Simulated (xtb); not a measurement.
Frequency calculation, with input and output: C3H7Ga

System: C3H7Ga.
Method: GFN1-xTB (xtb 6.7.1 later snapshot).

The geometry was optimised with GFN1-xTB.

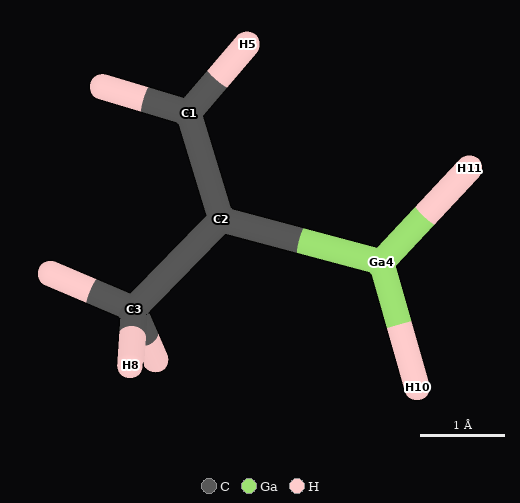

Fig. 1: The structure (stick view, seen at a tilt; atoms are numbered from 1 in the order of the input). Sticks mark near contacts. Bond lengths as drawn: C–C 1.34 to 1.52 Å, C–Ga 2.02 Å, C–H 1.09 Å and Ga–H 1.56 Å.

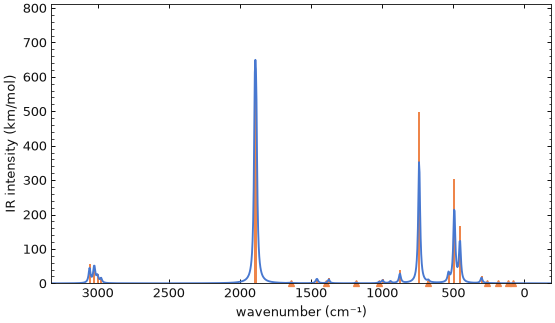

Fig. 2: Harmonic infrared spectrum, unscaled: sticks (degenerate modes added up, dark ones marked on the axis) with a Lorentzian envelope of 16 cm⁻¹ full width, scaled to the tallest stick. 27 modes from 80 to 3056 cm⁻¹, none imaginary. The strongest line is at 1894 cm⁻¹ (649 km/mol).

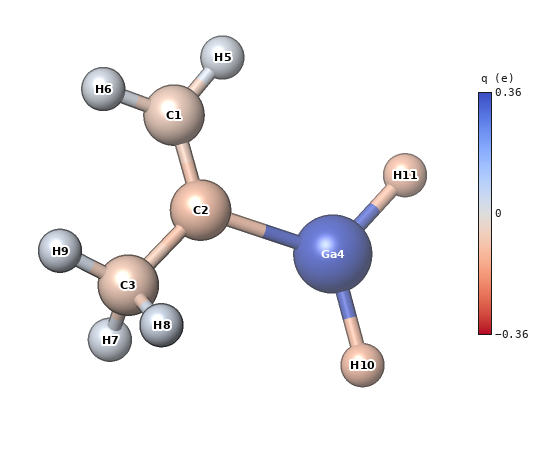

Fig. 3: Mulliken charges, as the colour of each atom (ball-and-stick view, seen at a tilt; atoms are numbered from 1 in the order of the input). By element: C −0.11 to −0.07, Ga +0.34 and H −0.12 to +0.03 e.

The input and output of the run follow.

Input (coord)
```
$coord
     -1.966524594331      2.128096177986      0.275125226484  c
     -0.256398040589      0.280718815813      0.057731133107  c
      1.120097365849     -0.579030981847      2.419038412133  c
      0.506125347959     -1.343179534862     -3.300973594496  ga
     -3.021275230790      2.833871091011     -1.344086603401  h
     -2.418981720350      3.043933047025      2.058988893609  h
      0.782384410118     -2.593252263563      2.751346751149  h
      3.161474011976     -0.331344578692      2.188510722190  h
      0.519599095227      0.469370174835      4.094205032569  h
      2.530494458964     -3.475697671979     -3.510922166942  h
     -0.956995104033     -0.433503172989     -5.688982703663  h
$end
```

File .CHRG
```
0
```

File .UHF
```
0
```

File xcontrol
```
$hess
   step=0.0002
$end
```

Run as:
```bash
xtb coord --hess --gfn 1 -I xcontrol | tee run.log
```

Output
```
* xtb version 6.7.1
   ID    Z sym.   atoms
    1    6 c      1-3
    2   31 ga     4
    3    1 h      5-11

           -------------------------------------------------
          |                Calculation Setup                |
           -------------------------------------------------

          program call               : xtb coord --hess --gfn 1 -I xcontrol
          coordinate file            : coord
          omp threads                :                     1

           -------------------------------------------------
          |                 G F N 1 - x T B                 |
           -------------------------------------------------

      * Hamiltonian:
        H0-scaling (s, p, d)           1.850000    2.250000    2.000000
        zeta-weighting                 0.000000
      * Dispersion:
        s8                             2.400000
        a1                             0.630000
        a2                             5.000000
        s9                             0.000000
      * Repulsion:
        kExp                           1.500000
        rExp                           1.000000
      * Coulomb:
        alpha                          2.000000
        third order                    atomic
        anisotropic                    false
      * Halogen bond correction:
        rad-scale                      1.300000
        damping                        0.440000

          ...................................................
          :                      SETUP                      :
          :.................................................:
          :  # basis functions                  36          :
          :  # atomic orbitals                  35          :
          :  # shells                           23          :
          :  # electrons                        22          :
          :  # halogen bonds                     0          :
          :  max. iterations                   250          :
          :  Hamiltonian                  GFN1-xTB          :
          :  restarted?                      false          :
          :  GBSA solvation                  false          :
          :  PC potential                    false          :
          :  electronic temp.          300.0000000     K    :
          :  accuracy                    1.0000000          :
          :  -> integral cutoff          0.2500000E+02      :
          :  -> integral neglect         0.1000000E-07      :
          :  -> SCF convergence          0.1000000E-05 Eh   :
          :  -> wf. convergence          0.2000000E-04 e    :
          :  Broyden damping             0.4000000          :
          :  net charge                          0          :
          :  unpaired electrons                  0          :
          ...................................................

 iter      E             dE          RMSdq      gap      omega  full diag
   1    -11.5088022 -0.115088E+02  0.747E+00    4.60       0.0  T
   2    -11.5427591 -0.339569E-01  0.457E+00    4.62       1.0  T
   3    -11.5413378  0.142133E-02  0.953E-01    4.44       1.0  T
   4    -11.5447723 -0.343447E-02  0.199E-01    4.52       1.0  T
   5    -11.5449005 -0.128211E-03  0.310E-02    4.53       1.0  T
   6    -11.5449029 -0.240418E-05  0.558E-03    4.53       5.4  T
   7    -11.5449030 -0.111430E-06  0.939E-04    4.53      32.1  T
   8    -11.5449030 -0.306149E-08  0.269E-04    4.53     111.9  T
   9    -11.5449030 -0.110811E-09  0.939E-05    4.53     321.2  T
  10    -11.5449030 -0.373603E-10  0.331E-05    4.53     910.4  T

   *** convergence criteria satisfied after 10 iterations ***

         #    Occupation            Energy/Eh            Energy/eV
      -------------------------------------------------------------
         1        2.0000           -0.6392045             -17.3936
       ...           ...                  ...                  ...
         5        2.0000           -0.5288667             -14.3912
         6        2.0000           -0.5244981             -14.2723
         7        2.0000           -0.5171126             -14.0714
         8        2.0000           -0.4782566             -13.0140
         9        2.0000           -0.4495838             -12.2338
        10        2.0000           -0.4283625             -11.6563
        11        2.0000           -0.4160975             -11.3226 (HOMO)
        12                         -0.2494840              -6.7888 (LUMO)
        13                         -0.1695633              -4.6141
        14                         -0.1586897              -4.3182
        15                         -0.1381529              -3.7593
        16                         -0.1174453              -3.1958
       ...                                ...                  ...
        35                          0.9002336              24.4966
      -------------------------------------------------------------
                  HL-Gap            0.1666135 Eh            4.5338 eV
             Fermi-level           -0.3327907 Eh           -9.0557 eV

 SCC (total)                   0 d,  0 h,  0 min,  0.007 sec
 SCC setup                      ...        0 min,  0.000 sec (  1.046%)
 Dispersion                     ...        0 min,  0.000 sec (  0.430%)
 classical contributions        ...        0 min,  0.000 sec (  0.123%)
 integral evaluation            ...        0 min,  0.002 sec ( 22.256%)
 iterations                     ...        0 min,  0.002 sec ( 33.655%)
 molecular gradient             ...        0 min,  0.003 sec ( 40.583%)
 printout                       ...        0 min,  0.000 sec (  1.737%)

         :::::::::::::::::::::::::::::::::::::::::::::::::::::
         ::                     SUMMARY                     ::
         :::::::::::::::::::::::::::::::::::::::::::::::::::::
         :: total energy             -11.389259995031 Eh    ::
         :: gradient norm              0.000026920399 Eh/a0 ::
         :: HOMO-LUMO gap              4.533784495027 eV    ::
         ::.................................................::
         :: SCC energy               -11.544903012402 Eh    ::
         :: -> electrostatic           0.004914330671 Eh    ::
         :: repulsion energy           0.158877220059 Eh    ::
         :: dispersion energy         -0.003234202688 Eh    ::
         :: halogen bond corr.         0.000000000000 Eh    ::
         :: add. restraining           0.000000000000 Eh    ::
         :: total charge              -0.000000000000 e     ::
         :::::::::::::::::::::::::::::::::::::::::::::::::::::

           -------------------------------------------------
          |                Numerical Hessian                |
           -------------------------------------------------
step length          :   0.00020
SCC accuracy         :   0.30000
Hessian scale factor :   1.00000
frozen atoms in %    :   0.00000    0
RMS gradient         :   0.00003
estimated CPU  time      0.01 min

writing file <hessian>, containing the non-mass-weighted Hessian matrix in atomic units (Eₕ/Bohr²).

 projected vibrational frequencies (cm⁻¹)
eigval :       -0.00    -0.00    -0.00    -0.00     0.00     0.00
eigval :       80.28   112.45   182.30   263.55   301.69   453.37
eigval :      492.89   533.44   675.26   739.90   875.26   941.43
eigval :      996.96  1020.69  1185.45  1374.90  1392.86  1455.57
eigval :     1461.29  1641.42  1884.85  1894.12  2975.61  3000.48
eigval :     3021.77  3025.81  3056.38
           -------------------------------------------------
          |                Property Printout                |
           -------------------------------------------------

    * Orbital Energies and Occupations

         #    Occupation            Energy/Eh            Energy/eV
      -------------------------------------------------------------
         1        2.0000           -0.6392046             -17.3936
         2        2.0000           -0.6198801             -16.8678
         3        2.0000           -0.5736713             -15.6104
         4        2.0000           -0.5536131             -15.0646
         5        2.0000           -0.5288667             -14.3912
         6        2.0000           -0.5244981             -14.2723
         7        2.0000           -0.5171127             -14.0714
         8        2.0000           -0.4782566             -13.0140
         9        2.0000           -0.4495838             -12.2338
        10        2.0000           -0.4283626             -11.6563
        11        2.0000           -0.4160977             -11.3226 (HOMO)
        12                         -0.2494841              -6.7888 (LUMO)
        13                         -0.1695632              -4.6141
        14                         -0.1586896              -4.3182
        15                         -0.1381528              -3.7593
        16                         -0.1174452              -3.1958
        17                         -0.1160409              -3.1576
        18                         -0.1036254              -2.8198
        19                         -0.0704126              -1.9160
        20                         -0.0550383              -1.4977
        21                         -0.0446880              -1.2160
        22                         -0.0427044              -1.1620
       ...                                ...                  ...
        35                          0.9002337              24.4966
      -------------------------------------------------------------
                  HL-Gap            0.1666136 Eh            4.5338 eV
             Fermi-level           -0.3327909 Eh           -9.0557 eV

  Mulliken/CM5 charges         n(s)   n(p)   n(d)
     1     -0.06516 -0.16246   1.053  3.013  0.000
     2     -0.10624 -0.11820   1.138  2.968  0.000
     3     -0.07063 -0.21317   1.012  3.059  0.000
     4      0.34288  0.22152   1.306  1.205  0.146
     5      0.02611  0.07918   0.974  0.000  0.000
     6      0.02381  0.07648   0.976  0.000  0.000
     7      0.03337  0.08506   0.967  0.000  0.000
     8      0.03339  0.08508   0.967  0.000  0.000
     9      0.02878  0.08081   0.971  0.000  0.000
    10     -0.12461 -0.06875   1.125  0.000  0.000
    11     -0.12169 -0.06555   1.122  0.000  0.000

Wiberg/Mayer (AO) data.
largest (>0.10) Wiberg bond orders for each atom

 ---------------------------------------------------------------------------
     #   Z sym  total        # sym  WBO       # sym  WBO       # sym  WBO
 ---------------------------------------------------------------------------
     1   6      3.997 --     2      1.904     6      0.968     5      0.957
                             4      0.108
     2   6      3.928 --     1      1.904     3      1.020     4      0.883
     3   6      3.998 --     2      1.020     9      0.980     7      0.962
                             8      0.962
     4  31      2.854 --     2      0.883    11      0.874    10      0.873
                             1      0.108
     5   1      1.008 --     1      0.957
     6   1      1.004 --     1      0.968
     7   1      1.008 --     3      0.962
     8   1      1.008 --     3      0.962
     9   1      1.004 --     3      0.980
    10   1      0.988 --     4      0.873
    11   1      0.988 --     4      0.874
 ---------------------------------------------------------------------------

Topologies differ in total number of bonds
Writing topology from bond orders to xtbtopo.mol

 dipole moment from electron density (au)
     X       Y       Z
   0.0752  -0.0215   0.2349  total (Debye):    0.629

           -------------------------------------------------
          |               Frequency Printout                |
           -------------------------------------------------
 projected vibrational frequencies (cm⁻¹)
eigval :       -0.00    -0.00    -0.00    -0.00     0.00     0.00
eigval :       80.28   112.45   182.30   263.55   301.69   453.37
eigval :      492.89   533.44   675.26   739.90   875.26   941.43
Molecule has the following symmetry elements: (sigma)
It seems to be the Cs point group
eigval :      996.96  1020.69  1185.45  1374.90  1392.86  1455.57
eigval :     1461.29  1641.42  1884.85  1894.12  2975.61  3000.48
eigval :     3021.77  3025.81  3056.38
 reduced masses (amu)
    1:      7.62    2:      4.00    3:      5.44    4:      6.14    5:      4.19    6:      5.19
    7:      1.03    8:      1.07    9:      2.56   10:      2.32   11:      3.77   12:      1.17
   13:      1.21   14:      2.79   15:      1.02   16:      1.02   17:      1.32   18:      1.89
   19:      1.34   20:      1.38   21:      2.61   22:      1.21   23:      1.17   24:      1.06
   25:      1.06   26:      5.88   27:      1.02   28:      1.03   29:      1.03   30:      1.10
   31:      1.06   32:      1.09   33:      1.11
 IR intensities (km·mol⁻¹)
    1:      0.02    2:      0.11    3:      0.02    4:      0.04    5:      0.01    6:      0.03
    7:      0.40    8:      0.29    9:      0.01   10:      0.87   11:     22.25   12:    166.77
   13:    303.65   14:     34.42   15:      7.44   16:    499.07   17:     38.03   18:      7.90
   19:     11.80   20:      4.60   21:      2.37   22:     15.40   23:      0.60   24:      9.84
   25:     10.18   26:      1.54   27:    538.67   28:    649.34   29:     18.25   30:     26.37
   31:     41.23   32:     30.40   33:     57.48
 Raman intensities (Ä⁴*amu⁻¹)
    1:      0.00    2:      0.00    3:      0.00    4:      0.00    5:      0.00    6:      0.00
    7:      0.00    8:      0.00    9:      0.00   10:      0.00   11:      0.00   12:      0.00
   13:      0.00   14:      0.00   15:      0.00   16:      0.00   17:      0.00   18:      0.00
   19:      0.00   20:      0.00   21:      0.00   22:      0.00   23:      0.00   24:      0.00
   25:      0.00   26:      0.00   27:      0.00   28:      0.00   29:      0.00   30:      0.00
   31:      0.00   32:      0.00   33:      0.00
 output can be read by thermo (or use thermo option).
 writing <g98.out> molden fake output.
 recommended (thermochemical) frequency scaling factor: 1.0
           -------------------------------------------------
          |             Thermodynamic Functions             |
           -------------------------------------------------

cs  symmetry found (for desy threshold:  0.10E+00) used in thermo

          ...................................................
          :                      SETUP                      :
          :.................................................:
          :  # frequencies                          27      :
          :  # imaginary freq.                       0      :
          :  linear?                             false      :
          :  only rotor calc.                    false      :
          :  symmetry                               cs      :
          :  rotational number                       1      :
          :  scaling factor                  1.0000000      :
          :  rotor cutoff                   50.0000000 cm⁻¹ :
          :  imag. cutoff                  -20.0000000 cm⁻¹ :
          :.................................................:

    mode    ω/cm⁻¹     T·S(HO)/kcal·mol⁻¹    T·S(FR)/kcal·mol⁻¹   T·S(vib)
   ------------------------------------------------------------------------
       1     80.28    -1.15803 ( 86.92%)    -0.91590 ( 13.08%)    -1.12636
       2    112.45    -0.96187 ( 96.24%)    -0.81616 (  3.76%)    -0.95639
       3    182.30    -0.68715 ( 99.44%)    -0.67315 (  0.56%)    -0.68707
       4    263.55    -0.48841 ( 99.87%)    -0.56401 (  0.13%)    -0.48851
   ------------------------------------------------------------------------

   temp. (K)  partition function   enthalpy   heat capacity  entropy
                                   cal/mol     cal/K/mol   cal/K/mol   J/K/mol
 298.15  VIB   34.8                 2570.964     16.845     15.551
         ROT  0.119E+06              888.727      2.981     26.210
         INT  0.415E+07             3459.692     19.825     41.762
         TR   0.367E+26             1481.212      4.968     40.077
         TOT                        4940.9042    24.7934    81.8389   342.4139

       T/K    H(0)-H(T)+PV         H(T)/Eh          T*S/Eh         G(T)/Eh
   ------------------------------------------------------------------------
    298.15    0.787383E-02    0.877008E-01    0.388843E-01    0.488165E-01
   ------------------------------------------------------------------------

         :::::::::::::::::::::::::::::::::::::::::::::::::::::
         ::                  THERMODYNAMIC                  ::
         :::::::::::::::::::::::::::::::::::::::::::::::::::::
         :: total free energy         -11.340443507529 Eh   ::
         ::.................................................::
         :: total energy              -11.389259995036 Eh   ::
         :: zero point energy           0.079826948009 Eh   ::
         :: G(RRHO) w/o ZPVE           -0.031010460502 Eh   ::
         :: G(RRHO) contrib.            0.048816487507 Eh   ::
         :::::::::::::::::::::::::::::::::::::::::::::::::::::

           -------------------------------------------------
          | TOTAL ENERGY              -11.389259995036 Eh   |
          | TOTAL ENTHALPY            -11.301559214957 Eh   |
          | TOTAL FREE ENERGY         -11.340443507529 Eh   |
          | GRADIENT NORM               0.000026955060 Eh/α |
          | HOMO-LUMO GAP               4.533786195151 eV   |
           -------------------------------------------------

------------------------------------------------------------------------
------------------------------------------------------------------------
 total:
 *  cpu-time:     0 d,  0 h,  0 min,  0.373 sec
 * ratio c/w:     1.000 speedup
 SCF:
 *  cpu-time:     0 d,  0 h,  0 min,  0.007 sec
 * ratio c/w:     1.000 speedup
 analytical hessian:
 *  cpu-time:     0 d,  0 h,  0 min,  0.359 sec
 * ratio c/w:     1.000 speedup
```

Standard error
```
normal termination of xtb
```

Key numbers

- outcome: converged
- electrons treated: 22
- total energy: −11.389260 hartree
- dispersion energy: −0.003234 hartree
- basis functions: 36
- HOMO: −11.32 eV
- LUMO: −6.79 eV
- zero-point energy: 0.079827 hartree
- dipole moment: 0.63 D
- wavenumbers, lowest and highest: 80 and 3056 cm⁻¹
- hardware: 1 thread of Arm Neoverse V1, 24 GiB of memory available, shared host
- peak memory: 0.073 GiB
